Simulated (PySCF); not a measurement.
NMR shielding calculation, with input and output: C7H10O2

- system: C7H10O2
- method: GIAO PBE0/pcSseg-1 NMR shielding, non-relativistic, IEF-PCM water (PySCF 2.14.0)

The geometry comes from this level: GFN1-xTB. Figures and captions count atoms from 1; the log counts them from 0 in places.

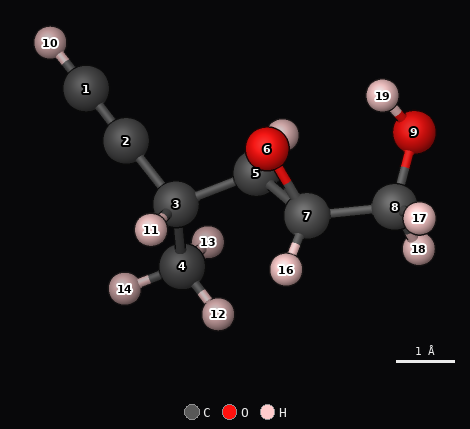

The structure as given in the input (ball-and-stick view, seen at a tilt; atoms are numbered from 1 in the order of the input). Bond lengths as drawn: C–C 1.20 to 1.54 Å, C–H 1.06 to 1.10 Å, C–O 1.40 to 1.41 Å and H–O 0.97 Å.

### Key numbers

- outcome: converged
- total energy: −422.573950 hartree
- HOMO: −7.77 eV
- LUMO: 1.09 eV
- dipole moment: 2.83 D
- isotropic shielding, C: 93.0 to 166.6 ppm
- isotropic shielding, O: 307.4 to 336.0 ppm
- isotropic shielding, H: 27.3 to 30.3 ppm
- hardware: 1 CPU thread, shared host
- wall time: 30 s
- peak memory: 1.2 GiB

### Input file
```
{"job": {"xc": "PBE0", "basis": "pcSseg-1", "solvent": "water", "scf": {"guess": "huckel"}, "kind": "nmr", "pop": false}, "charge": 0, "multiplicity": 1}
C     -2.797997     2.084802    -0.351359
C     -2.067323     1.231207     0.067481
C     -1.175031     0.176734     0.544902
C     -1.771694    -1.205888     0.244198
C      0.193559     0.316371    -0.114238
O      1.126037     1.128685     0.554151
C      1.385676    -0.253252     0.519979
C      2.599192    -0.648860    -0.313264
O      2.702784     0.171895    -1.447262
H     -3.442647     2.845760    -0.702297
H     -1.044978     0.289042     1.629419
H     -1.114506    -1.986861     0.627366
H     -1.891177    -1.342955    -0.830854
H     -2.747352    -1.302728     0.718924
H      0.184336     0.438042    -1.198161
H      1.287933    -0.758456     1.482514
H      3.503450    -0.576415     0.314810
H      2.495842    -1.686581    -0.652433
H      2.564092     1.088710    -1.159875
```

The first line tells a small driver script what to run in PySCF; the rest is the geometry in Å.

Run as:
```bash
OMP_NUM_THREADS=1 python <driver script> task.json out
```

### The program's output
```
final grid: 154592 points
cycle   1  E = -416.5046767002  dE =  1.811e+00  |g| = 5.197e+00  |ddm| = 7.394e+00
cycle   2  E = -406.1608373563  dE =  1.034e+01  |g| = 7.218e+00  |ddm| = 5.557e+01
cycle   3  E = -422.1876584994  dE = -1.603e+01  |g| = 1.194e+00  |ddm| = 5.527e+01
cycle   4  E = -422.0458000706  dE =  1.419e-01  |g| = 1.540e+00  |ddm| = 2.580e+00
cycle   5  E = -422.5631012352  dE = -5.173e-01  |g| = 2.136e-01  |ddm| = 1.278e+00
cycle   6  E = -422.5703802787  dE = -7.279e-03  |g| = 1.220e-01  |ddm| = 2.480e-01
cycle   7  E = -422.5738547590  dE = -3.474e-03  |g| = 2.257e-02  |ddm| = 9.692e-02
cycle   8  E = -422.5739450619  dE = -9.030e-05  |g| = 5.055e-03  |ddm| = 1.954e-02
cycle   9  E = -422.5739495564  dE = -4.494e-06  |g| = 1.256e-03  |ddm| = 4.629e-03
cycle  10  E = -422.5739498421  dE = -2.857e-07  |g| = 3.719e-04  |ddm| = 1.136e-03
cycle  11  E = -422.5739498684  dE = -2.632e-08  |g| = 1.750e-04  |ddm| = 4.678e-04
cycle  12  E = -422.5739498745  dE = -6.082e-09  |g| = 4.413e-05  |ddm| = 1.542e-04
cycle  13  E = -422.5739498749  dE = -3.992e-10  |g| = 8.412e-06  |ddm| = 3.997e-05
converged SCF energy = -422.5739498749

GIAO shielding tensors (ppm)
atom      isotropic    diamagn.    paramagn.     s11        s22        s33       span
  0 C      109.566     256.753    -147.187     38.841     40.415    249.443    210.601
  1 C       93.003     262.694    -169.691    -12.407     -5.804    297.220    309.627
  2 C      153.327     242.244     -88.917    141.624    150.218    168.139     26.515
  3 C      166.569     246.061     -79.492    147.594    164.606    187.507     39.913
  4 C      129.277     250.039    -120.762     79.044    136.260    172.526     93.483
  5 O      307.413     400.456     -93.043    156.139    354.174    411.927    255.788
  6 C      130.650     254.035    -123.385     85.285    130.894    175.772     90.486
  7 C      124.543     242.421    -117.877    101.905    111.098    160.627     58.722
  8 O      335.977     393.043     -57.066    304.725    334.565    368.642     63.917
  9 H       29.398      33.666      -4.268     24.054     24.174     39.964     15.910
 10 H       29.417      29.194       0.223     25.927     28.369     33.955      8.028
 11 H       30.343      29.720       0.623     24.997     29.426     36.605     11.608
 12 H       30.260      29.228       1.032     26.997     28.372     35.411      8.414
 13 H       30.160      27.643       2.517     25.625     27.704     37.152     11.527
 14 H       28.549      32.417      -3.868     21.896     29.658     34.094     12.198
 15 H       28.700      32.029      -3.329     23.376     27.336     35.388     12.012
 16 H       27.259      26.783       0.476     21.985     26.261     33.531     11.545
 17 H       27.510      28.042      -0.532     23.883     26.315     32.331      8.449
 18 H       29.867      32.737      -2.870     18.519     30.943     40.138     21.620
```

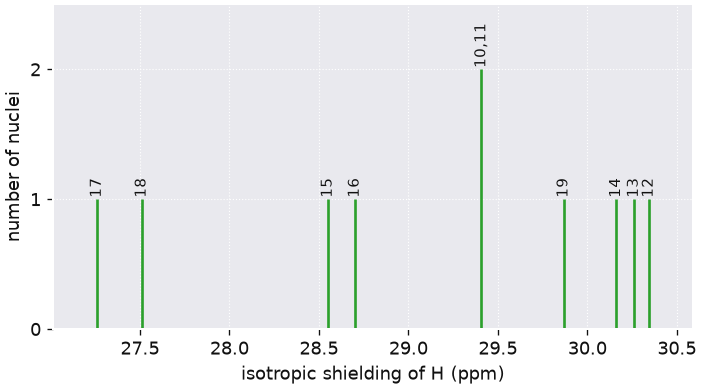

Isotropic shieldings of the hydrogen nuclei in this fixed geometry, labelled by atom number; shielding grows to the right, so chemical shift grows to the left. The least shielded is H17 (27.3 ppm), the most shielded H12 (30.3 ppm).

Hardware used: one thread of AMD EPYC 7B13. The machine was shared with other jobs.
